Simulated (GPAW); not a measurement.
# Mean inner potential of BaTe from a slab

BaTe in the cubic space group Fm3̄m; a = 7.076 Å. An unrelaxed 14.2 Å thick slab with its faces normal to [001] was run with PBE in GPAW. The curves are averages over planes parallel to the faces: above, the electron density less that of free spherical atoms; below, what this does to the electrostatic potential. Grey lines mark the atomic planes; the vacuum lies on both sides.

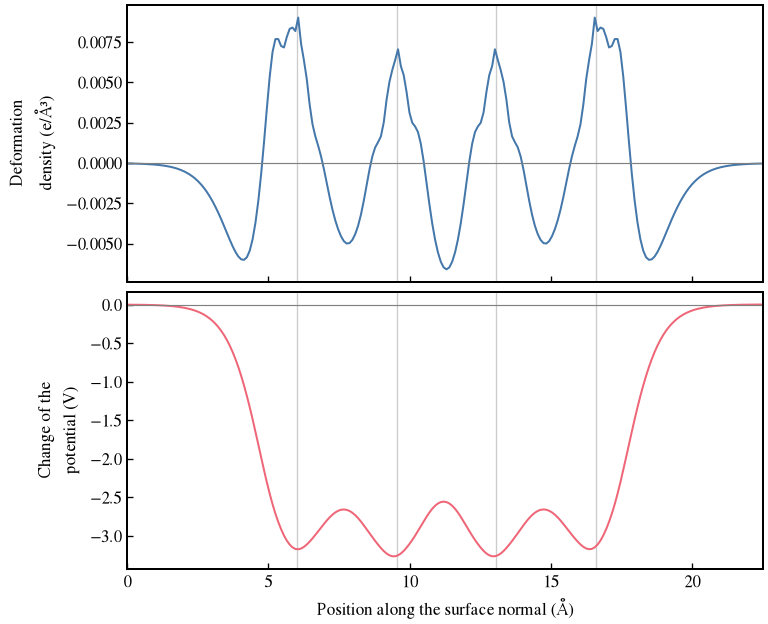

Averaged over the slab the potential changes by −2.87 V. Superposed free atoms alone have a mean inner potential of 15.16 V, so the slab comes to 12.29 V. The inner potential measures how far the electron clouds reach out, and bonding draws them in. An electron wave that passes through is shifted in phase by this potential, which is how electron holography measures it.

Values given without a source come from calculations.

Run times and hardware (GPAW, PBE, BaTe, cutoff 450 eV), all on 4 MPI ranks of Arm Neoverse V2, shared host:

| run | atoms | k-mesh | wall time |
| --- | --- | --- | --- |
| SCF and density | 2 | 6×6×6 | 4.2 s |
| slab of the crystal | – | 3×3×1 | 41 s |
